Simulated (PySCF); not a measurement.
Run report: Cd²⁺, atomic calculation

- system: Cd²⁺, configuration 1s2 2s2 2p6 3s2 3p6 3d10 4s2 4p6 4d9 5p1, multiplicity 3.
- method: unrestricted M06, def2-QZVPPD with ECP28, scalar-relativistic core potential (PySCF)

## Input file
```python
from pyscf import gto, scf, dft, mp, cc
mol = gto.M(atom="Cd 0 0 0", charge=2, spin=2, symmetry="D2h",
            basis="def2-QZVPPD",
            ecp="def2-QZVPPD")
mf = dft.UKS(mol, xc="M06")
mf.irrep_nelec = {'Ag': (3, 2), 'B1g': (1, 1), 'B2g': (1, 1), 'B3g': (1, 1), 'B1u': (2, 1), 'B2u': (1, 1), 'B3u': (1, 1)}
mf.kernel()
```

The script is an equivalent of what the driver set up; the driver started from orbitals of its own, so the log can be shorter than this script's would be, and it computed the properties (radii, ⟨L²⟩, response) afterwards. It held the occupations shell by shell, which the script's counts by irreducible representation don't always enforce.

## Log (extracts)
```
damping factor = 0
level_shift factor = 0
DIIS = <class 'pyscf.scf.diis.CDIIS'>
diis_start_cycle = 1
diis_space = 10
diis_damp = 0
SCF conv_tol = 1e-09
SCF conv_tol_grad = None
number electrons alpha = 10  beta = 8
XC functionals = M06
    Y. Zhao and D. G. Truhlar.,  Theor. Chem. Acc. 120, 215 (2008)
    Y. Zhao and D. G. Truhlar.,  Theor. Chem. Acc. 120, 215 (2008)
cycle= 1 E= -166.226071888581  delta_E= -0.00674  |g|= 0.0386  |ddm|= 0.191
cycle= 2 E= -166.226229981336  delta_E= -0.000158  |g|= 0.0236  |ddm|= 0.0324
cycle= 3 E= -166.22633374972  delta_E= -0.000104  |g|= 0.00344  |ddm|= 0.00986
cycle= 4 E= -166.22633591983  delta_E= -2.17e-06  |g|= 0.000303  |ddm|= 0.00202
cycle= 5 E= -166.226335946342  delta_E= -2.65e-08  |g|= 1.18e-05  |ddm|= 0.000337
cycle= 6 E= -166.226335946416  delta_E= -7.42e-11  |g|= 1.14e-06  |ddm|= 1.46e-05
converged SCF energy = -166.226335946416  <S^2> = 2.0003014  2S+1 = 3.0002009
```

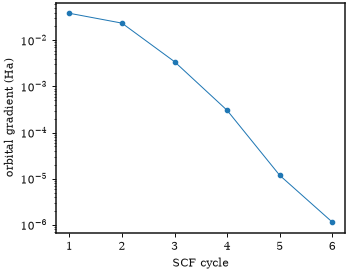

**Figure 1.** Convergence: orbital gradient against the SCF cycle. The residual falls at every step. It goes from 0.039 to 1.1×10⁻⁶ in 6 steps.

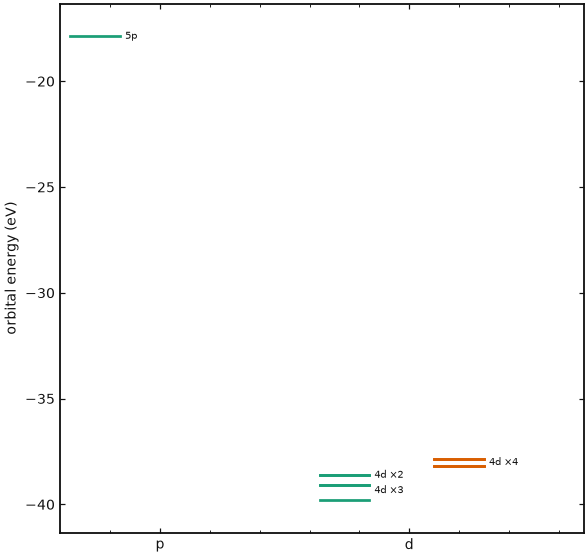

**Figure 2.** Orbital energies of the mean field, from the top down to −39.8 eV, by angular momentum, α spin at the left of each column and β at the right; ×n counts the orbitals under one label. Empty levels that the record names by l alone aren't drawn. The highest filled orbital is 5p α at −17.9 eV, the lowest empty one d β at −33.9 eV.

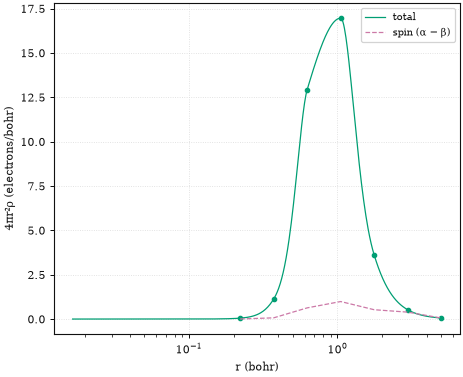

**Figure 3.** Spherically averaged radial density 4πr²ρ of the mean field (valence electrons alone, under a core potential) and its spin part; markers are the stored points, which are sparse, and the line is a monotone interpolation between them. The largest stored value is 17.0 electrons/bohr at r = 1.1 bohr. Root-mean-square radii of the shells: 4s 0.939, 4p 1.03, 4d 1.31, 5p 3.08 bohr.

## Key numbers

```
                                                quantity                      value
                                                 outcome                  converged
total energy (valence electrons, under a core potential)        −166.226336 hartree
                                                    ⟨S²⟩                      2.000
                                                    ⟨L²⟩                       8.01
                                          SCF iterations                          6
                                                hardware  1 CPU thread, shared host
                                                CPU time     63 s (integrals apart)
```

## Notes

The driver held the occupations shell by shell, and empty s levels lie below the filled 5p. This is not the ground configuration of the species. ⟨L²⟩ departs from that of the intended term, so the determinant mixes terms. To bear in mind: unstable response matrix: no polarizability.
